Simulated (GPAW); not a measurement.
# 1T-BiTeBr monolayer: work function by functional and basis, part 2 of 2

Wanted: work functions and dipole of 1T-BiTeBr monolayer, with the cost of each level. Where a layer proves gapped, the work function hangs on where the smearing puts the Fermi level, and the band edges take its place.

GPAW 26.7.0; GPAW, PAW setups; layer in a repeated cell with vacuum, relaxation of atoms and in-plane cell (the session's first sound run).

So far, upper work function (eV): step 3 (plane waves, PBE) 4.94; step 4 (RPBE) 4.82; step 5 (GPAW, PAW setups) 5.12.

## (6) Self-consistent run: xc = "LDA"

Level of this step: GPAW, PAW setups; slab in vacuum (GPAW).

The same geometry under LDA, to see how far the functional moves the levels against the vacuum.

Contents of run.py:

```python
import json
import numpy as np
from ase import Atoms
from gpaw import GPAW, PW

slab = Atoms(
    ['Br', 'Bi', 'Te'],
    positions=[
        [2.17039, 1.25307, 9.00000],
        [0.00000, 0.00000, 10.81917],
        [0.00000, 2.50616, 12.56767]],
    cell=[[4.34079, 0.0, 0.0], [-2.17039, 3.75923, 0.0], [0.0, 0.0, 21.5677]],
    pbc=[True, True, False])

slab.calc = GPAW(mode=PW(400), xc='LDA', kpts={'size': (9, 9, 1), 'gamma': True},
                 occupations={'name': 'fermi-dirac', 'width': 0.05}, nbands='160%',
                 convergence={'density': 1e-05}, maxiter=200,
                 poissonsolver={'dipolelayer': 'xy'},
                 symmetry={'tolerance': 1e-3}, txt='slab.txt')
result = {}
energy = slab.get_potential_energy()
fermi = slab.calc.get_fermi_level()
v = slab.calc.get_electrostatic_potential().mean((0, 1)) - fermi
n = slab.calc.get_pseudo_density().mean((0, 1))
L = slab.cell[2, 2]
z = np.arange(len(v)) * L / len(v)
low, high = slab.positions[:, 2].min(), slab.positions[:, 2].max()
below, above = np.interp([low - 6.8, high + 6.8], z, v)
slopes = [np.interp(x, z, np.gradient(v, z)) for x in (low - 6.8, high + 6.8)]
eps = np.array([[slab.calc.get_eigenvalues(k, s) for k in range(len(slab.calc.get_ibz_k_points()))]
                for s in range(slab.calc.get_number_of_spins())]) - fermi
top, bottom = eps[eps < 0].max(), eps[eps > 0].min()
dipole = slab.get_dipole_moment()[2]
print(f'energy {energy:.4f} eV, Fermi level {fermi:.4f} eV, dipole {dipole:.5f} e A')
print(f'potential 6.8 A off the faces, from the Fermi level: lower {below:.4f} eV, upper {above:.4f} eV')
print(f'slope of the potential there: lower {slopes[0]:.5f}, upper {slopes[1]:.5f} eV/A')
print(f'nearest levels on the mesh: {top:.4f} and {bottom:.4f} eV')
print('magnetic moment', round(slab.get_magnetic_moment(), 3))
result.update(energy=energy, fermi=fermi, dipole=dipole, below=below, above=above, slopes=slopes, edges=[top, bottom],
              z=z.tolist(), v=v.tolist(), n=n.tolist(), positions=slab.positions.tolist(),
              forces=slab.get_forces(apply_constraint=False).tolist(), moments=slab.get_magnetic_moments().tolist())
json.dump(result, open('result.json', 'w'))
```

Started as:

```console
$ OMP_NUM_THREADS=1 OPENBLAS_NUM_THREADS=1 python run.py
```

The log of the run:

```text
energy -12.4317 eV, Fermi level -2.8218 eV, dipole 0.07135 e A
potential 6.8 A off the faces, from the Fermi level: lower 6.0205 eV, upper 5.2267 eV
slope of the potential there: lower 0.00001, upper -0.00001 eV/A
nearest levels on the mesh: -0.7956 and 0.6841 eV
magnetic moment 0.0
```

Elapsed: 20 s, on 1 thread of AMD EPYC 9R14 (Zen 4), shared host; peak memory 0.23 GiB.

Numbers from this step:

```yaml
dipole_along_the_normal: 0.07135 e·Å
levels_nearest_the_fermi_level_on_the_mesh: -0.7956, 0.6841 eV from the Fermi level
upper_work_function: 5.227 eV
lower_work_function: 6.020 eV
upper_ionisation_energy: 6.022 eV
```

Table of electrostatic potential energy of an electron (without an applied field's), less the Fermi level, planar mean by z:

```
z (Å)  electrostatic potential energy of an electron (without an applied field's), less the Fermi level, planar mean (eV)
    0                                                                                                                5.62
    1                                                                                                                6.02
    2                                                                                                                6.02
    3                                                                                                                6.02
    4                                                                                                                6.02
    5                                                                                                                6.02
    6                                                                                                                6.02
    7                                                                                                                5.96
    8                                                                                                                4.55
    9                                                                                                               -7.41
   10                                                                                                               -1.25
   11                                                                                                               -11.7
   12                                                                                                               -4.88
   13                                                                                                               -5.46
   14                                                                                                                4.42
   15                                                                                                                5.18
   16                                                                                                                5.22
   17                                                                                                                5.23
   18                                                                                                                5.23
   19                                                                                                                5.23
   20                                                                                                                5.23
   21                                                                                                                5.23
```

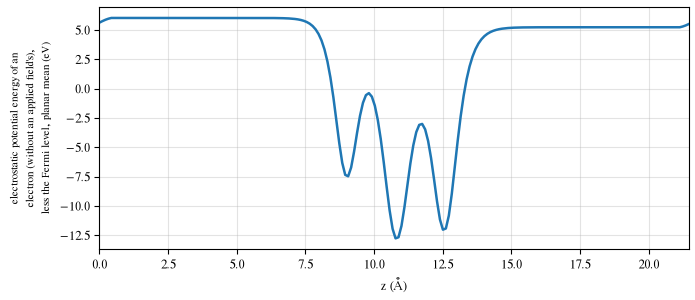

Electrostatic potential energy of an electron (without an applied field's), less the Fermi level, planar mean against z.

The highest filled level lies 0.796 eV under the Fermi level, so the ionisation energy from the upper face is 5.227 + 0.796 = 6.022 eV, against 5.793 eV in the base run.

## (7) Self-consistent run: xc = "revPBE"

The same geometry under revPBE, to see how far the functional moves the levels against the vacuum.

run.py, as its differences from that of step 6:

```diff
@@ -14,3 +14,3 @@
 
-slab.calc = GPAW(mode=PW(400), xc='LDA', kpts={'size': (9, 9, 1), 'gamma': True},
+slab.calc = GPAW(mode=PW(400), xc='revPBE', kpts={'size': (9, 9, 1), 'gamma': True},
                  occupations={'name': 'fermi-dirac', 'width': 0.05}, nbands='160%',
```

The log of the run:

```text
energy -10.1936 eV, Fermi level -2.3943 eV, dipole 0.07007 e A
potential 6.8 A off the faces, from the Fermi level: lower 5.6056 eV, upper 4.8262 eV
slope of the potential there: lower 0.00001, upper -0.00001 eV/A
nearest levels on the mesh: -0.8840 and 0.7716 eV
magnetic moment 0.0
```

Run time: 21 s. Hardware: 1 thread; peak memory 0.24 GiB.

Numbers from this step:

- dipole along the normal: 0.07007 e·Å
- levels nearest the Fermi level on the mesh: -0.8840, 0.7716 eV from the Fermi level
- upper work function: 4.826 eV
- lower work function: 5.606 eV
- upper ionisation energy: 5.710 eV

The highest filled level lies 0.884 eV under the Fermi level, so the ionisation energy from the upper face is 4.826 + 0.884 = 5.710 eV, against 5.793 eV in the base run.

## (8) Self-consistent run: xc = "vdW-DF2"

The same geometry under vdW-DF2, to see how far the functional moves the levels against the vacuum (the van der Waals functionals take revPBE setups).

run.py, as its differences from that of step 7:

```diff
@@ -14,3 +14,3 @@
 
-slab.calc = GPAW(mode=PW(400), xc='revPBE', kpts={'size': (9, 9, 1), 'gamma': True},
+slab.calc = GPAW(mode=PW(400), xc='vdW-DF2', kpts={'size': (9, 9, 1), 'gamma': True},
                  occupations={'name': 'fermi-dirac', 'width': 0.05}, nbands='160%',
```

The log of the run:

```text
energy -352.4550 eV, Fermi level -2.7250 eV, dipole 0.07088 e A
potential 6.8 A off the faces, from the Fermi level: lower 6.0508 eV, upper 5.2622 eV
slope of the potential there: lower 0.00001, upper -0.00000 eV/A
nearest levels on the mesh: -0.8427 and 0.7336 eV
magnetic moment 0.0
```

It took 30 s on 1 thread; peak memory 0.47 GiB.

This step gave:

```
dipole along the normal                    : 0.07088 e·Å
levels nearest the Fermi level on the mesh : -0.8427, 0.7336 eV from the Fermi level
upper work function                        : 5.262 eV
lower work function                        : 6.051 eV
upper ionisation energy                    : 6.105 eV
```

The highest filled level lies 0.843 eV under the Fermi level, so the ionisation energy from the upper face is 5.262 + 0.843 = 6.105 eV, against 5.793 eV in the base run.

## (9) Real-space grid: mode = "fd"

A real-space grid is a second complete basis, so it checks the plane-wave result.

run.py, as its differences from that of step 8:

```diff
@@ -3,3 +3,3 @@
 from ase import Atoms
-from gpaw import GPAW, PW
+from gpaw import GPAW
 
@@ -14,3 +14,3 @@
 
-slab.calc = GPAW(mode=PW(400), xc='vdW-DF2', kpts={'size': (9, 9, 1), 'gamma': True},
+slab.calc = GPAW(mode='fd', h=0.18, xc='PBE', kpts={'size': (9, 9, 1), 'gamma': True},
                  occupations={'name': 'fermi-dirac', 'width': 0.05}, nbands='160%',
```

The log of the run:

```text
energy -10.9856 eV, Fermi level -5.3294 eV, dipole 0.07047 e A
potential 6.8 A off the faces, from the Fermi level: lower 5.7196 eV, upper 4.9392 eV
slope of the potential there: lower -0.00000, upper -0.00000 eV/A
nearest levels on the mesh: -0.8539 and 0.7416 eV
magnetic moment 0.0
```

Run time: 67 s. Hardware: 1 thread; peak memory 0.55 GiB.

Numbers from this step:

```
dipole along the normal                    : 0.07047 e·Å
levels nearest the Fermi level on the mesh : -0.8539, 0.7416 eV from the Fermi level
upper work function                        : 4.939 eV
lower work function                        : 5.720 eV
upper ionisation energy                    : 5.793 eV
```

The highest filled level lies 0.854 eV under the Fermi level, so the ionisation energy from the upper face is 4.939 + 0.854 = 5.793 eV, against 5.793 eV in the base run.

## (10) Atomic orbitals: mode = "lcao"

Atom-centred orbitals end a few angstrom from the surface, which tests how much the density's tail matters.

run.py, as its differences from that of step 9:

```diff
@@ -14,4 +14,4 @@
 
-slab.calc = GPAW(mode='fd', h=0.18, xc='PBE', kpts={'size': (9, 9, 1), 'gamma': True},
-                 occupations={'name': 'fermi-dirac', 'width': 0.05}, nbands='160%',
+slab.calc = GPAW(mode='lcao', basis='dzp', h=0.18, xc='PBE', kpts={'size': (9, 9, 1), 'gamma': True},
+                 occupations={'name': 'fermi-dirac', 'width': 0.05}, nbands='120%',
                  convergence={'density': 1e-05}, maxiter=200,
```

The log of the run:

```text
energy -9.3617 eV, Fermi level -5.1178 eV, dipole 0.06170 e A
potential 6.8 A off the faces, from the Fermi level: lower 5.4594 eV, upper 4.7761 eV
slope of the potential there: lower -0.00000, upper -0.00000 eV/A
nearest levels on the mesh: -0.8878 and 0.7723 eV
magnetic moment 0.0
```

It took 17 s on 1 thread; peak memory 0.3 GiB.

This step gave:

| Quantity | Value |
| --- | --- |
| dipole along the normal | 0.06170 e·Å |
| levels nearest the Fermi level on the mesh | -0.8878, 0.7723 eV from the Fermi level |
| upper work function | 4.776 eV |
| lower work function | 5.459 eV |
| upper ionisation energy | 5.664 eV |

Table of electrostatic potential energy of an electron (without an applied field's), less the Fermi level, planar mean by z:

```
z (Å)  electrostatic potential energy of an electron (without an applied field's), less the Fermi level, planar mean (eV)
    0                                                                                                                5.12
    1                                                                                                                5.46
    2                                                                                                                5.46
    3                                                                                                                5.46
    4                                                                                                                5.46
    5                                                                                                                5.46
    6                                                                                                                5.46
    7                                                                                                                5.44
    8                                                                                                                4.17
    9                                                                                                               -7.92
   10                                                                                                               -1.81
   11                                                                                                               -12.3
   12                                                                                                               -5.49
   13                                                                                                               -5.87
   14                                                                                                                4.09
   15                                                                                                                4.76
   16                                                                                                                4.78
   17                                                                                                                4.78
   18                                                                                                                4.78
   19                                                                                                                4.78
   20                                                                                                                4.78
   21                                                                                                                4.78
```

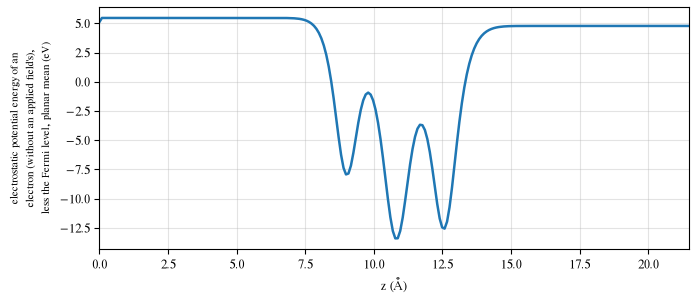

Electrostatic potential energy of an electron (without an applied field's), less the Fermi level, planar mean against z.

The highest filled level lies 0.888 eV under the Fermi level, so the ionisation energy from the upper face is 4.776 + 0.888 = 5.664 eV, against 5.793 eV in the base run.

## (11) The ladder

Times are for 1 thread of AMD EPYC 9R14 (Zen 4), shared host. The series side by side:

```
no.         run  upper ionisation energy (eV)  time  memory (GiB)
  1          pw                         5.793  21 s          0.24
  2        RPBE                         5.712  21 s          0.24
  3  optPBE vdW                         5.986  31 s          0.47
  4         LDA                         6.022  20 s          0.23
  5      revPBE                         5.710  21 s          0.24
  6     vdW DF2                         6.105  30 s          0.47
  7          fd                         5.793  67 s          0.55
  8        lcao                         5.664  17 s           0.3
```

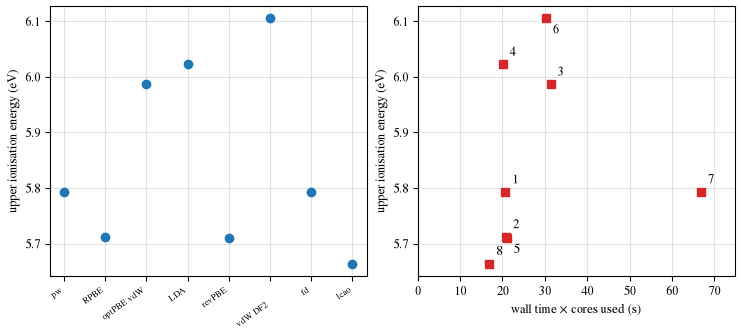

The series as plots; the last panel sets the first result against cost, with the runs numbered as in the table.

## (12) Side by side

Results and costs are gathered.

This step: comparison of work functions, dipole and cost (GPAW 26.7.0).

Ladder, by row:

```
      step  code  work function, upper (eV)  work function, lower (eV)  dipole (e Å)  wall time (s)  peak memory (GiB)  threads
        pw  GPAW                      4.938                      5.719        0.0702          20.65               0.24        1
      RPBE  GPAW                      4.821                      5.605       0.07047          20.72               0.24        1
optPBE-vdW  GPAW                      5.121                      5.903       0.07025          31.39               0.47        1
       LDA  GPAW                      5.227                       6.02       0.07135          20.01               0.23        1
    revPBE  GPAW                      4.826                      5.606       0.07007          20.95               0.24        1
   vdW-DF2  GPAW                      5.262                      6.051       0.07088           30.2               0.47        1
        fd  GPAW                      4.939                       5.72       0.07047           66.8               0.55        1
      lcao  GPAW                      4.776                      5.459        0.0617          16.87                0.3        1
```

## (13) Outcome

```yaml
work_function_upper_and_lower_face_fermi_level_placed_in_the_gap_by_the_smearing: 4.938 and 5.719 eV
ionisation_energy_from_the_upper_face_highest_filled_level_on_the_mesh: 5.79 eV
electron_affinity_from_the_upper_face_lowest_empty_kohn_sham_level_on_the_mesh: 4.20 eV
dipole_along_the_normal: 0.0702 e Å
```

What this shows: With plane waves and PBE the ionisation energy from the upper face is 5.79 eV and the Kohn-Sham electron affinity 4.20 eV. The two faces differ by 0.78 eV, the step that the slab's dipole makes (e p/(ε0 A) gives 0.78 eV), so the dipole layer is needed. The levels nearest the Fermi level on the mesh lie 1.60 eV apart, so the slab is gapped there: the smearing puts the Fermi level inside the gap, and from either face the ionisation energy is the work function plus 0.85 eV. Both are Kohn-Sham levels on the mesh, and semilocal gaps are too small, so the affinity tends to come out too large and the ionisation energy too small. Work functions of a gapped slab move with the place of the Fermi level in the gap; over the runs without a planted fault the highest filled level on the mesh lies 5.66 (lcao) to 6.10 eV (vdW-DF2) under the upper vacuum level. With elements this heavy, spin-orbit coupling can move band edges by tenths of an eV. The relaxation of atoms and cell ran in a fully periodic cell without the dipole layer, so the atoms of this polar layer felt a small spurious field. The layer's cell and atoms come from the relaxation; spin-orbit coupling and temperature are left out.

[Logs are printed without paths, hosts, clocks, repeated set-up lines and the standing remarks that a program may print on its own settings, such as how far it seeks lower states.]

[Hosts, paths, dates, database ids (printed as entryN), source tags and the programs' standing remarks are cut or masked in the printed files.]
